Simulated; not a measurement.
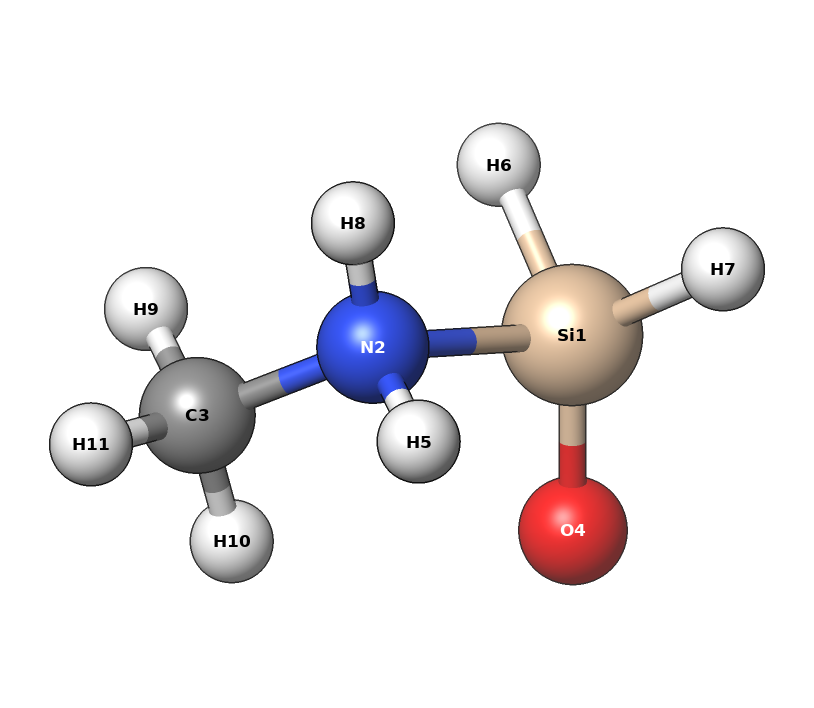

Atoms carry their numbers in the input. The geometry was computed by an optimisation with PBE0-D4/def2-TZVP.

Give the bond lengths.

| bond | length (Å) |
| --- | --- |
| Si1–N2 | 1.954 |
| Si1–O4 | 1.535 |
| Si1–H6 | 1.500 |
| Si1–H7 | 1.499 |
| N2–C3 | 1.477 |
| N2–H5 | 1.017 |
| N2–H8 | 1.017 |
| C3–H9 | 1.089 |
| C3–H10 | 1.089 |
| C3–H11 | 1.090 |

Time and hardware: the PBE0-D4/def2-TZVP run behind this (11 atoms in its input) needed 66 s (wall time) on 4 threads (processor not recorded). The program was a development build.
